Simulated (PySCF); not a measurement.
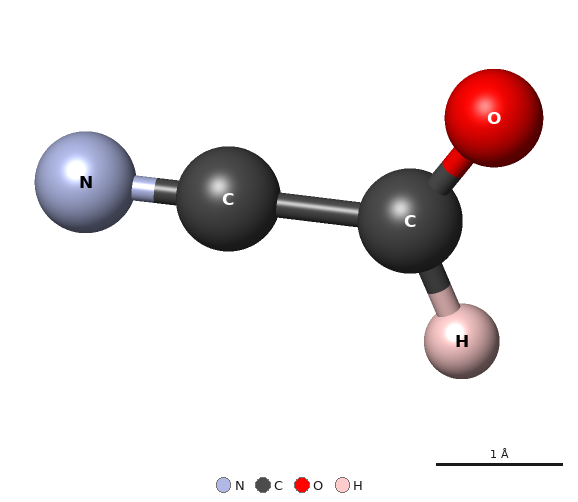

Source: calculation with PySCF.

A ball-and-stick model of a molecule.

Description:

It has 5 atoms: 2 carbon, 1 hydrogen, 1 nitrogen and 1 oxygen (C₂HNO). SMILES: `N#CC=O`. Among its groups: aldehyde, nitrile. This geometry has Cs symmetry. All atoms lie on one plane. Coordination: 1 C linear; 1 C trigonal planar.

Timing: the PBE0-D3(BJ)/def2-SVP geometry optimisation behind this (5 atoms in its input) took 12 s of wall time on one thread (processor not recorded).
